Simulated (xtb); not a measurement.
# Geometry relaxation, with input and output: AlNH$_{4}$S (part 1 of 2)

System: AlNH$_{4}$S, SMILES [NH2][AlH][SH].
Method: GFN2-xTB (xtb 6.7.1).

The geometry was optimised with GFN2-xTB.

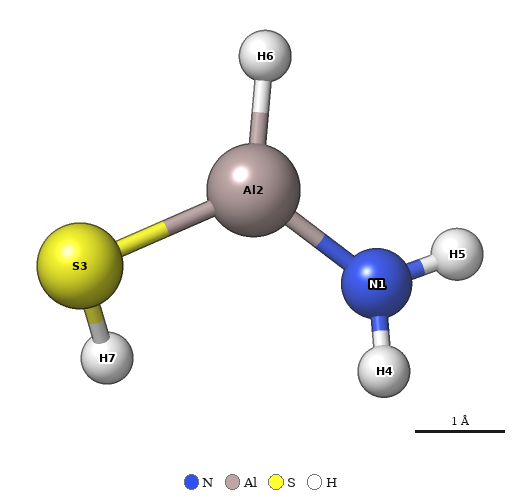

The input geometry (ball-and-stick view, seen on its broad side; atoms are numbered from 1 in the order of the input). Sticks mark near contacts. Bond lengths as drawn: Al–H 1.52 Å, Al–N 1.77 Å, Al–S 2.19 Å, H–N 1.01 Å and H–S 1.33 Å.

The input (geo.gen)
```
7 C
 N Al S H
   1  1     -1.12274000     -0.00964000     -0.43725000
   2  2      0.40128000      0.62085000      0.21463000
   3  3      2.17522000     -0.66408000      0.32085000
   4  4     -1.27675000     -0.86963000     -0.95245000
   5  4     -1.99097000      0.50968000     -0.44295000
   6  4      0.50349000      2.05141000      0.73075000
   7  4      1.37178000     -1.70659000      0.52071000
```

File .CHRG
```
0
```

File .UHF
```
0
```

Hardware: 1 thread of Intel Xeon @ 2.90GHz (Ice Lake), 64 GiB of memory available, shared host.

Run as:
```bash
xtb geo.gen --opt lax | tee out.txt
```

Output
```
* xtb version 6.7.1
   ID    Z sym.   atoms
    1    7 N      1
    2   13 Al     2
    3   16 S      3
    4    1 H      4-7

           -------------------------------------------------
          |                Calculation Setup                |
           -------------------------------------------------

          program call               : xtb geo.gen --opt lax
          coordinate file            : geo.gen
          omp threads                :                     1

           -------------------------------------------------
          |                 G F N 2 - x T B                 |
           -------------------------------------------------

      * Hamiltonian:
        H0-scaling (s, p, d)           1.850000    2.230000    2.230000
        zeta-weighting                 0.500000
      * Dispersion:
        s8                             2.700000
        a1                             0.520000
        a2                             5.000000
        s9                             5.000000
      * Repulsion:
        kExp                           1.500000    1.000000
        rExp                           1.000000
      * Coulomb:
        alpha                          2.000000
        third order                    shell-resolved
        anisotropic                    true
        a3                             3.000000
        a5                             4.000000
        cn-shift                       1.200000
        cn-exp                         4.000000
        max-rad                        5.000000

          ...................................................
          :                      SETUP                      :
          :.................................................:
          :  # basis functions                  28          :
          :  # atomic orbitals                  26          :
          :  # shells                           12          :
          :  # electrons                        18          :
          :  max. iterations                   250          :
          :  Hamiltonian                  GFN2-xTB          :
          :  restarted?                      false          :
          :  GBSA solvation                  false          :
          :  PC potential                    false          :
          :  electronic temp.          300.0000000     K    :
          :  accuracy                    1.0000000          :
          :  -> integral cutoff          0.2500000E+02      :
          :  -> integral neglect         0.1000000E-07      :
          :  -> SCF convergence          0.1000000E-05 Eh   :
          :  -> wf. convergence          0.1000000E-03 e    :
          :  Broyden damping             0.4000000          :
          :  net charge                          0          :
          :  unpaired electrons                  0          :
          ...................................................

 iter      E             dE          RMSdq      gap      omega  full diag
   1     -9.3034794 -0.930348E+01  0.176E+01    3.65       0.0  T
   2     -9.3757168 -0.722374E-01  0.104E+01    4.45       1.0  T
   3     -9.4017429 -0.260261E-01  0.613E+00    4.30       1.0  T
   4     -9.4075619 -0.581892E-02  0.106E+00    4.28       1.0  T
   5     -9.4081704 -0.608524E-03  0.878E-01    4.51       1.0  T
   6     -9.4091088 -0.938444E-03  0.495E-01    4.44       1.0  T
   7     -9.4093238 -0.214944E-03  0.117E-01    4.36       1.0  T
   8     -9.4093469 -0.231613E-04  0.935E-02    4.40       1.0  T
   9     -9.4093619 -0.149403E-04  0.274E-02    4.39       1.4  T
  10     -9.4093632 -0.129378E-05  0.624E-03    4.39       6.1  T
  11     -9.4093632 -0.716645E-08  0.818E-04    4.39      46.2  T
  12     -9.4093632 -0.117717E-08  0.529E-04    4.39      71.5  T

   *** convergence criteria satisfied after 12 iterations ***

         #    Occupation            Energy/Eh            Energy/eV
      -------------------------------------------------------------
         1        2.0000           -0.7026049             -19.1189
       ...           ...                  ...                  ...
         3        2.0000           -0.5184841             -14.1087
         4        2.0000           -0.5111456             -13.9090
         5        2.0000           -0.4902129             -13.3394
         6        2.0000           -0.4349646             -11.8360
         7        2.0000           -0.3994103             -10.8685
         8        2.0000           -0.3989606             -10.8563
         9        2.0000           -0.3892539             -10.5921 (HOMO)
        10                         -0.2279911              -6.2040 (LUMO)
        11                         -0.1889194              -5.1408
        12                         -0.1530618              -4.1650
        13                         -0.1296261              -3.5273
        14                         -0.0901664              -2.4536
       ...                                ...                  ...
        26                          1.1016307              29.9769
      -------------------------------------------------------------
                  HL-Gap            0.1612628 Eh            4.3882 eV
             Fermi-level           -0.3086225 Eh           -8.3980 eV

 SCC (total)                   0 d,  0 h,  0 min,  0.004 sec
 SCC setup                      ...        0 min,  0.000 sec (  1.635%)
 Dispersion                     ...        0 min,  0.000 sec (  0.804%)
 classical contributions        ...        0 min,  0.000 sec (  0.363%)
 integral evaluation            ...        0 min,  0.001 sec ( 15.001%)
 iterations                     ...        0 min,  0.002 sec ( 53.291%)
 molecular gradient             ...        0 min,  0.001 sec ( 25.040%)
 printout                       ...        0 min,  0.000 sec (  3.639%)

         :::::::::::::::::::::::::::::::::::::::::::::::::::::
         ::                     SUMMARY                     ::
         :::::::::::::::::::::::::::::::::::::::::::::::::::::
         :: total energy              -9.328446486249 Eh    ::
         :: gradient norm              0.000479739009 Eh/a0 ::
         :: HOMO-LUMO gap              4.388185350935 eV    ::
         ::.................................................::
         :: SCC energy                -9.409361635813 Eh    ::
         :: -> isotropic ES            0.046327607971 Eh    ::
         :: -> anisotropic ES          0.002541407027 Eh    ::
         :: -> anisotropic XC         -0.000215174133 Eh    ::
         :: -> dispersion             -0.003089837404 Eh    ::
         :: repulsion energy           0.080915149564 Eh    ::
         :: add. restraining           0.000000000000 Eh    ::
         :: total charge               0.000000000000 e     ::
         :::::::::::::::::::::::::::::::::::::::::::::::::::::

      -----------------------------------------------------------
     |                   =====================                   |
     |                        A N C O P T                        |
     |                   =====================                   |
     |               Approximate Normal Coordinate               |
     |                Rational Function Optimizer                |
      -----------------------------------------------------------
      -----------------------------------------------------------
     |                   =====================                   |
     |                        A N C O P T                        |
     |                   =====================                   |
     |               Approximate Normal Coordinate               |
     |                Rational Function Optimizer                |
      -----------------------------------------------------------

          ...................................................
          :                      SETUP                      :
          :.................................................:
          :   optimization level               lax          :
          :   max. optcycles                   200          :
          :   ANC micro-cycles                  20          :
          :   degrees of freedom                15          :
          :.................................................:
          :   RF solver                   davidson          :
          :   write xtbopt.log                true          :
          :   linear?                        false          :
          :   energy convergence         0.2000000E-04 Eh   :
          :   grad. convergence          0.2500000E-02 Eh/α :
          :   maxmium RF displ.          1.0000000          :
          :   Hlow (freq-cutoff)         0.1000000E-01      :
          :   Hmax (freq-cutoff)         5.0000000          :
          :   S6 in model hess.         20.0000000          :
          ...................................................

generating ANC from exact Hessian ...
Using Lindh-Hessian (1995)
 Shifting diagonal of input Hessian by    9.2359333236127199E-003
 Lowest  eigenvalues of input Hessian
    0.000000    0.000000    0.000000    0.000000    0.000000    0.000000
    0.010000    0.010564    0.012219    0.014017    0.016264    0.024535
    0.029439    0.105709    0.132927    0.260557    0.397507    0.560712
 Highest eigenvalues
    0.260557    0.397507    0.560712    0.833670    1.340541    1.499833

........................................................................
.............................. CYCLE    1 ..............................
........................................................................

 iter      E             dE          RMSdq      gap      omega  full diag
   1     -9.4093632 -0.940936E+01  0.768E-05    4.39       0.0  T
   2     -9.4093632 -0.274447E-11  0.694E-05    4.39     544.9  T
   3     -9.4093632 -0.101075E-11  0.370E-05    4.39    1021.2  T
     SCC iter.                  ...        0 min,  0.001 sec
     gradient                   ...        0 min,  0.001 sec
 * total energy  :    -9.3284465 Eh     change       -0.2945697E-09 Eh
   gradient norm :     0.0004794 Eh/α   predicted     0.0000000E+00 (-100.00%)
   displ. norm   :     0.0129932 α      lambda       -0.1441130E-05
   maximum displ.:     0.0109979 α      in ANC's #3, #2, #7, ...

   *** GEOMETRY OPTIMIZATION CONVERGED AFTER 1 ITERATIONS ***

------------------------------------------------------------------------
 total energy gain   :        -0.0000000 Eh       -0.0000 kcal/mol
 total RMSD          :         0.0000000 a0        0.0000 Å
 total power (kW/mol):        -0.0000008 (step)   -0.0003 (real)
------------------------------------------------------------------------

 ANCopt (total)                0 d,  0 h,  0 min,  0.003 sec
 optimizer setup                ...        0 min,  0.000 sec (  2.058%)
 model hessian                  ...        0 min,  0.000 sec (  5.994%)
 ANC generation                 ...        0 min,  0.000 sec (  2.341%)
 coordinate transformation      ...        0 min,  0.000 sec (  0.523%)
 single point calculation       ...        0 min,  0.002 sec ( 80.444%)
 optimization log               ...        0 min,  0.000 sec (  1.836%)
 hessian update                 ...        0 min,  0.000 sec (  0.024%)
 rational function              ...        0 min,  0.000 sec (  4.690%)
```

Cost: the xtb run behind this (7 atoms in its input) took 0.04 s of wall time on one thread of Intel Xeon Platinum 8375C (Ice Lake). The machine was shared with other jobs.
